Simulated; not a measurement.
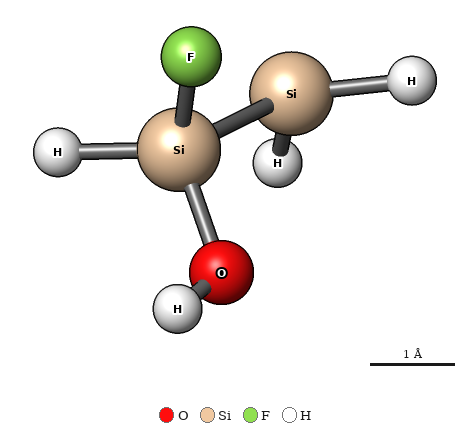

**Figure 1.** The input geometry (ball-and-stick view, seen at a tilt). Bond lengths as drawn: F–Si 1.63 Å, H–O 0.97 Å, H–Si 1.49 Å, O–Si 1.66 Å and Si–Si 2.33 Å.

**Single-point calculation of Si$_{2}$H$_{4}$OF**

System: Si$_{2}$H$_{4}$OF, multiplicity 2.
Method: MP2/def2-SVP, UHF.

The geometry was optimised with B3LYP/def2-SVP.

Input file:
```yaml
crystal:
  periodic: [false, false, false]
  atoms:
    - symbol: O
      position_ang: [-0.450628, -0.654636, 1.840778]
    - symbol: Si
      position_ang: [-0.816770, -0.189445, 0.291182]
    - symbol: F
      position_ang: [-1.752185, 1.147980, 0.337659]
    - symbol: Si
      position_ang: [1.145488, 0.353955, -0.850872]
    - symbol: H
      position_ang: [-1.165508, -0.989426, 2.397864]
    - symbol: H
      position_ang: [-1.624721, -1.229314, -0.406881]
    - symbol: H
      position_ang: [2.028289, -0.819084, -1.126333]
    - symbol: H
      position_ang: [1.925836, 1.472871, -0.245197]
basis:
  gaussian:
    orbitals: def2-SVP
magnetization:
  spin_polarized: true
  initial_magnetization: 1
correlation:
  method: mp2
  frozen_orbitals: {F: 1, H: 0, O: 1, Si: 5}
```

Machine: 1 thread of Arm Neoverse V1, 24 GiB of memory available, shared host.

Launch command:
```bash
dft run in.yaml --threads 1 --pin off --max-ram 3480MiB --events-out events.jsonl --progress --plain --runs-dir runs
```

The program's output:
```
Functional definition: HF
  name "HF"
  exchange = exact_x
  correlation = 0
797 factors; integrals over basis functions are off by at most 1.1e-3 eV
mean field evaluation 1: about -20520.3767 eV, gradient 2.7e1 eV
mean field evaluation 2: about -20520.3781 eV, gradient 2.7e1 eV
mean field evaluation 4: about -20523.7039 eV, gradient 2.2e0 eV
mean field evaluation 8: about -20523.7685 eV, gradient 1.5e-1 eV
mean field -20523.76903005 eV, -754.2346003439 hartree, gradient 1.3e-6 eV, S^2 0.757775; 0 other end points of the search recorded, 0 dependent functions left out
12 core orbitals not correlated: weight in the atoms' cores, before any rotation towards them, 1.000 or more for the frozen orbitals, at most 0.000 for the correlated occupied ones
reference -20523.76903005 eV, -754.2346003439 hartree; 13, 12 occupied and 59, 60 virtual orbitals, 797 factors
second order -14.91797873 eV of doubles, -0.00000000 eV of singles
Total energy: -20538.68700878 eV, -754.7828259506 hartree
```

Key numbers:

- outcome: converged
- total energy: −754.782826 hartree
- SCF energy: −754.234600 hartree
- MP2 energy: −754.782826 hartree
- correlation energy: −0.548226 hartree
- basis functions: 84
- ⟨S²⟩: 0.758
- SCF solution under orbital rotations: stable
- wall time: 1.4 s
- peak memory: 0.16 GiB
